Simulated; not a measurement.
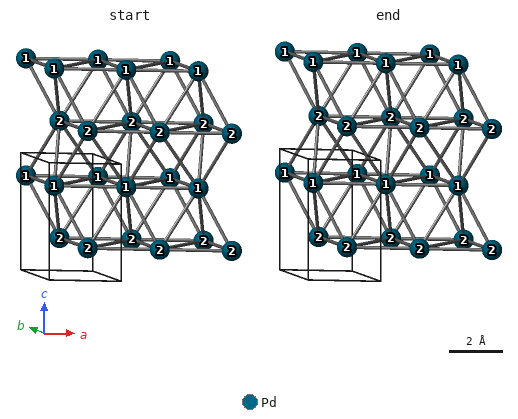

The structure of crystalline Pd (built on the hcp type) (coarse preliminary run) before (left) and after (right) a relaxation, at one scale.

The picture is a ball-and-stick view of the cell of the calculation, repeated 3 × 2 × 2 with one cell outlined, seen slightly off an axis.

Level of theory: DFT PBE, scalar-relativistic, plane waves, PAW.

Input
```yaml
crystal:
  lattice:
    - [2.7504564485, 0.0, 0.0]
    - [-1.3752282243, 2.3819651564, 0.0]
    - [0.0, 0.0, 4.4924121993]
  atoms:
    - { symbol: Pd, position: [0.3333333333, 0.6666666667, 0.75] }
    - { symbol: Pd, position: [0.6666666667, 0.3333333333, 0.25] }
basis:
  ecutwfc: 600
  ecutrho_ratio: 5
kpoints:
  mp_grid: { grid: [8, 8, 4] }
hamiltonian:
  xc: pbe
scf:
  occupations: { method: gaussian, width: 0.05 }
output:
  forces: true
  stress: true
  eigenvalues: true
relax:
  f_tol: 0.03
  max_steps: 60
  cell: { stress_tol: 0.3 }
```

> Describe what moved and what it gained.

The atoms keep their places relative to the cell (all moves are under 0.005 Å). Cell: a = b 2.750 → 2.769 Å (+0.7 %), c 4.492 → 4.636 Å (+3.2 %). Volume +4.6 %. Near-neighbour distances that change, for instance: Pd1–Pd2 2.751 → 2.816 Å, Pd1–Pd1 2.750 → 2.769 Å. The space group stays P6_3/mmc (No. 194). Over 4 accepted moves (5 points after the start) the energy falls by 19.9 meV per atom. All forces vanish by symmetry, so only the cell relaxes. The pressure goes from 8.45 to 0.07 GPa. At 1 point the geometry stayed and the basis and grid were re-selected for the new cell (energy shift of less than 0.05 meV per atom at most each time).

Timing: the PBE cell relaxation behind this (2 atoms in its input) needed 4.7 s (wall time) on 2 threads (processor not recorded). The program was a development build.
